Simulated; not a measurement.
Frequency calculation, with input and output: CO

CO, computed with HF/STO-3G, RHF.

The geometry was optimised with HF/STO-3G. Figures and captions count atoms from 1; the log counts them from 0 in places.

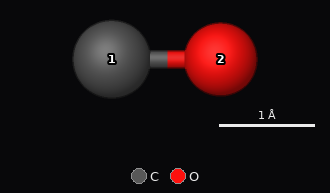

The structure as given in the input (ball-and-stick view, seen on its broad side; atoms are numbered from 1 in the order of the input).

### Summary

```tsv
quantity	value
outcome	converged
total energy	−111.225449 hartree
basis functions	10
largest force	0.000 eV/Å
zero-point energy	0.005609 hartree
dipole moment	0.12 D
wavenumbers, lowest and highest	2462 cm⁻¹
hardware	1 thread of Arm Neoverse V2, 24 GiB of memory available, shared host
peak memory	0.079 GiB
```

### Input file
```yaml
crystal:
  periodic: [false, false, false]
  atoms:
    - {symbol: C, position_ang: [0.489363, -0.158158, 0.252075]}
    - {symbol: O, position_ang: [-0.489363, 0.158158, -0.252075]}
basis:
  gaussian: {orbitals: STO-3G}
hamiltonian: {xc: hf}
phonons: {temperatures: {t_min: 298.15, t_max: 298.15, t_step: 1}}
```

Run as:
```bash
dft run run.yaml --threads 1 --pin off --max-ram 3480MiB --events-out events.jsonl --progress --plain --runs-dir runs
```

### The program's output
```
Functional definition: HF
  name "HF"
  exchange = exact_x
  correlation = 0
143 factors; integrals over basis functions are off by at most 2.9e-6 eV
mean field evaluation 1: about -3025.7750 eV, gradient 1.7e1 eV
mean field evaluation 2: about -3025.7797 eV, gradient 1.7e1 eV
mean field evaluation 4: about -3026.5979 eV, gradient 7.1e-1 eV
mean field evaluation 8: about -3026.5987 eV, gradient 1.4e-5 eV
mean field -3026.59866162 eV, -111.2254493123 hartree, gradient 2.9e-5 eV, S^2 0.000000; 0 other end points of the search recorded, 0 dependent functions left out
the calculation of the forces begins
reference -3026.59866162 eV, -111.2254493123 hartree; 7, 7 occupied and 3, 3 virtual orbitals, 143 factors
these checks for a lower state are left out or cut short: stability, starts, cluster_reference, orbital_swaps, neighbouring_geometries, increment
143 factors; integrals over basis functions are off by at most 2.9e-6 eV
mean field evaluation 16: about -3026.5987 eV, gradient 4.4e-7 eV
mean field -3026.59866162 eV, -111.2254493122 hartree, gradient 5.4e-7 eV, S^2 0.000000; 0 other end points of the search recorded, 0 dependent functions left out
the calculation of the forces begins
reference -3026.59866162 eV, -111.2254493122 hartree; 7, 7 occupied and 3, 3 virtual orbitals, 143 factors
these checks for a lower state are left out or cut short: stability, starts, cluster_reference, orbital_swaps, neighbouring_geometries, increment
143 factors; integrals over basis functions are off by at most 2.9e-6 eV
mean field -3026.59866162 eV, -111.2254493122 hartree, gradient 5.4e-7 eV, S^2 0.000000; 0 other end points of the search recorded, 0 dependent functions left out
the calculation of the forces begins
reference -3026.59866162 eV, -111.2254493122 hartree; 7, 7 occupied and 3, 3 virtual orbitals, 143 factors
these checks for a lower state are left out or cut short: stability, starts, cluster_reference, orbital_swaps, neighbouring_geometries, increment
143 factors; integrals over basis functions are off by at most 2.9e-6 eV
mean field evaluation 32: about -3026.5987 eV, gradient 4.4e-7 eV
mean field -3026.59866162 eV, -111.2254493122 hartree, gradient 5.4e-7 eV, S^2 0.000000; 0 other end points of the search recorded, 0 dependent functions left out
the calculation of the forces begins
reference -3026.59866162 eV, -111.2254493122 hartree; 7, 7 occupied and 3, 3 virtual orbitals, 143 factors
these checks for a lower state are left out or cut short: stability, starts, cluster_reference, orbital_swaps, neighbouring_geometries, increment
143 factors; integrals over basis functions are off by at most 2.9e-6 eV
mean field -3026.59866162 eV, -111.2254493122 hartree, gradient 5.4e-7 eV, S^2 0.000000; 0 other end points of the search recorded, 0 dependent functions left out
the calculation of the forces begins
reference -3026.59866162 eV, -111.2254493122 hartree; 7, 7 occupied and 3, 3 virtual orbitals, 143 factors
these checks for a lower state are left out or cut short: stability, starts, cluster_reference, orbital_swaps, neighbouring_geometries, increment
143 factors; integrals over basis functions are off by at most 2.9e-6 eV
mean field -3026.59818600 eV, -111.2254318335 hartree, gradient 5.2e-7 eV, S^2 0.000000; 0 other end points of the search recorded, 0 dependent functions left out
the calculation of the forces begins
reference -3026.59818600 eV, -111.2254318335 hartree; 7, 7 occupied and 3, 3 virtual orbitals, 143 factors
these checks for a lower state are left out or cut short: stability, starts, cluster_reference, orbital_swaps, neighbouring_geometries, increment
143 factors; integrals over basis functions are off by at most 2.9e-6 eV
mean field -3026.59818139 eV, -111.2254316640 hartree, gradient 5.1e-7 eV, S^2 0.000000; 0 other end points of the search recorded, 0 dependent functions left out
the calculation of the forces begins
reference -3026.59818139 eV, -111.2254316640 hartree; 7, 7 occupied and 3, 3 virtual orbitals, 143 factors
these checks for a lower state are left out or cut short: stability, starts, cluster_reference, orbital_swaps, neighbouring_geometries, increment
143 factors; integrals over basis functions are off by at most 2.9e-6 eV
mean field evaluation 64: about -3026.5987 eV, gradient 4.4e-7 eV
mean field -3026.59866162 eV, -111.2254493122 hartree, gradient 5.4e-7 eV, S^2 0.000000; 0 other end points of the search recorded, 0 dependent functions left out
the calculation of the forces begins
reference -3026.59866162 eV, -111.2254493122 hartree; 7, 7 occupied and 3, 3 virtual orbitals, 143 factors
these checks for a lower state are left out or cut short: stability, starts, cluster_reference, orbital_swaps, neighbouring_geometries, increment
143 factors; integrals over basis functions are off by at most 2.9e-6 eV
mean field -3026.59866162 eV, -111.2254493122 hartree, gradient 5.4e-7 eV, S^2 0.000000; 0 other end points of the search recorded, 0 dependent functions left out
the calculation of the forces begins
reference -3026.59866162 eV, -111.2254493122 hartree; 7, 7 occupied and 3, 3 virtual orbitals, 143 factors
these checks for a lower state are left out or cut short: stability, starts, cluster_reference, orbital_swaps, neighbouring_geometries, increment
143 factors; integrals over basis functions are off by at most 2.9e-6 eV
mean field -3026.59866162 eV, -111.2254493122 hartree, gradient 5.4e-7 eV, S^2 0.000000; 0 other end points of the search recorded, 0 dependent functions left out
the calculation of the forces begins
reference -3026.59866162 eV, -111.2254493122 hartree; 7, 7 occupied and 3, 3 virtual orbitals, 143 factors
these checks for a lower state are left out or cut short: stability, starts, cluster_reference, orbital_swaps, neighbouring_geometries, increment
143 factors; integrals over basis functions are off by at most 2.9e-6 eV
mean field -3026.59866162 eV, -111.2254493122 hartree, gradient 5.4e-7 eV, S^2 0.000000; 0 other end points of the search recorded, 0 dependent functions left out
the calculation of the forces begins
reference -3026.59866162 eV, -111.2254493122 hartree; 7, 7 occupied and 3, 3 virtual orbitals, 143 factors
these checks for a lower state are left out or cut short: stability, starts, cluster_reference, orbital_swaps, neighbouring_geometries, increment
143 factors; integrals over basis functions are off by at most 2.9e-6 eV
mean field evaluation 96: about -3026.5982 eV, gradient 3.9e-7 eV
mean field -3026.59818139 eV, -111.2254316640 hartree, gradient 5.1e-7 eV, S^2 0.000000; 0 other end points of the search recorded, 0 dependent functions left out
the calculation of the forces begins
reference -3026.59818139 eV, -111.2254316640 hartree; 7, 7 occupied and 3, 3 virtual orbitals, 143 factors
these checks for a lower state are left out or cut short: stability, starts, cluster_reference, orbital_swaps, neighbouring_geometries, increment
143 factors; integrals over basis functions are off by at most 2.9e-6 eV
mean field -3026.59818600 eV, -111.2254318335 hartree, gradient 5.2e-7 eV, S^2 0.000000; 0 other end points of the search recorded, 0 dependent functions left out
the calculation of the forces begins
reference -3026.59818600 eV, -111.2254318335 hartree; 7, 7 occupied and 3, 3 virtual orbitals, 143 factors
Total energy: -3026.59866162 eV, -111.2254493123 hartree
Atom 0 at     0.489363    -0.158158     0.252075 Å, force    -0.000061     0.000020    -0.000031 eV/Å
Atom 1 at    -0.489363     0.158158    -0.252075 Å, force     0.000061    -0.000020     0.000031 eV/Å
Dipole moment:    -0.022124     0.007150    -0.011396 e Å
Vibrations: 2462.13 cm⁻¹, zero-point energy 0.152632 eV
```

Cost: the run behind this (2 atoms in its input) took 0.42 s on one thread of Arm Neoverse V2. The machine was shared with other jobs. The program was a development build.
